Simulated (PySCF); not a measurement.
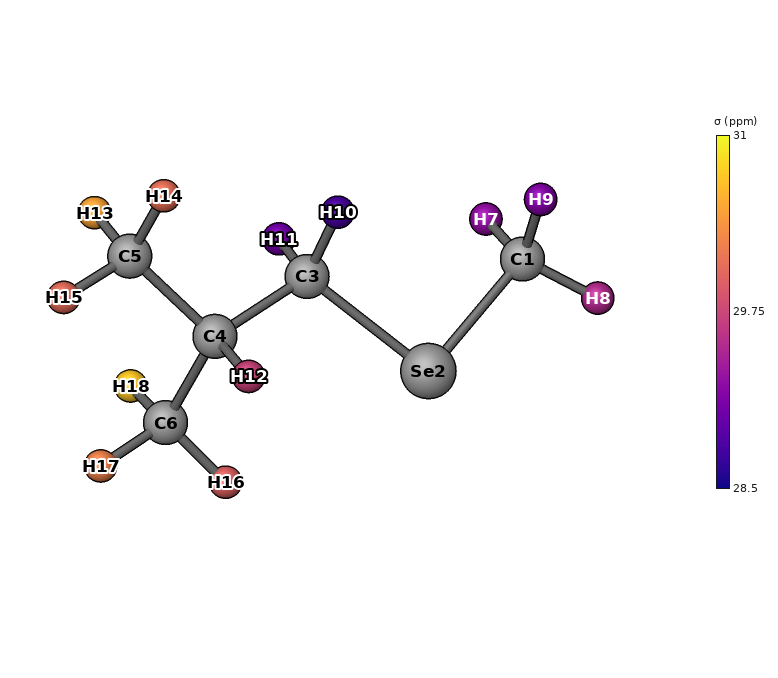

Atoms are coloured by their isotropic NMR shieldings (H only, the others grey). Computed geometry: PBE0-D3(BJ)/def2-SVP optimisation. No frequency run is at hand to confirm it as a minimum. Method: GIAO PBE0/pcSseg-1 NMR shielding, non-relativistic, IEF-PCM acetonitrile (PySCF 2.14.0).

List the isotropic NMR shieldings of the H atoms.

```csv
atom,σ (ppm)
H7,29.26
H8,29.52
H9,29.17
H10,28.80
H11,29.06
H12,29.72
H13,30.49
H14,30.11
H15,30.07
H16,29.99
H17,30.25
H18,30.71
```

The PBE0/pcSseg-1 NMR shielding run behind this (18 atoms in its input) took 13 s of wall time on one thread of AMD EPYC 9R45, with a peak memory of 1 GiB. The host was shared, so the time is rough.
